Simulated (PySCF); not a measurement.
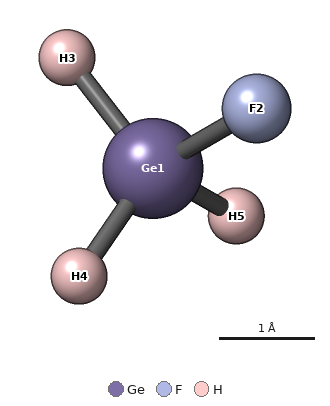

The structure as given in the input (ball-and-stick view, seen at a tilt; atoms are numbered from 1 in the order of the input). Sticks mark near contacts.

## Run report: GeH3F, single-point calculation

System: GeH3F.
Method: RHF-MP2, frozen core/def2-QZVPP, density fitting (PySCF 2.14.0).

The geometry comes from this level: PBE0-D4/def2-TZVP.

### The input
```python
import json, numpy as np
from pyscf import gto, scf, dft, mp, cc
EV, BOHR = 27.211386245988, 0.529177210903
mol = gto.M(atom="""
Ge -0.452732 -0.202804 -1.305430
F 0.301554 -1.322233 -0.204778
H 0.450954 1.035156 -1.344413
H -1.839468 0.100154 -0.725879
H -0.526158 -0.918721 -2.659526
""", basis="def2-qzvpp", charge=0, spin=0, max_memory=8670, verbose=0)
def mean_field(mol, dm=None):
    mf = scf.RHF(mol).density_fit()
    mf.conv_tol = 1e-9
    mf.kernel(dm0=dm)
    if not mf.converged: mf = mf.newton().run(mf.mo_coeff, mf.mo_occ)
    assert mf.converged
    return mf
def d4(mol):
    return 0.0, np.zeros((5, 3))
def energy_and_gradient(mol, dm=None):
    mf = mean_field(mol, dm); e, g = d4(mol)
    return mf, (mf.e_tot + e) * EV, (mf.nuc_grad_method().kernel()[:5] + g) * EV / BOHR
out = {}
mf = mean_field(mol); frozen = 10
print(f"Hartree-Fock energy {mf.e_tot * EV:.6f} eV")
m2 = mp.MP2(mf, frozen=frozen or None).run()
out.update(reference=mf.e_tot * EV, same_spin=m2.e_corr_ss * EV, opposite_spin=m2.e_corr_os * EV, energy=m2.e_tot * EV, converged=True, frozen=frozen)
print(f"MP2 correlation {m2.e_corr * EV:.6f} eV")
out['s2'] = mf.spin_square()[0]; out['nelec'] = mol.nelec
print(f"Total energy {out['energy']:.6f} eV, <S^2> {out['s2']:.4f}")
json.dump(out, open("out.json", "w"), default=float)
```

Hardware: 4 threads of Arm Neoverse V1, 23 GiB of memory available, shared host.

Command:
```bash
OMP_NUM_THREADS=4 python run.py
```

### The program's output
```
Hartree-Fock energy -59230.284602 eV
MP2 correlation -21.899876 eV
Total energy -59252.184478 eV, <S^2> 0.0000
```

### Key numbers

```csv
quantity,value
outcome,converged
total energy,−59252.1845 eV
mean-field energy,−59230.2846 eV
wall time,2.1 s (CPU time 4.8 s)
peak memory,0.28 GiB
```
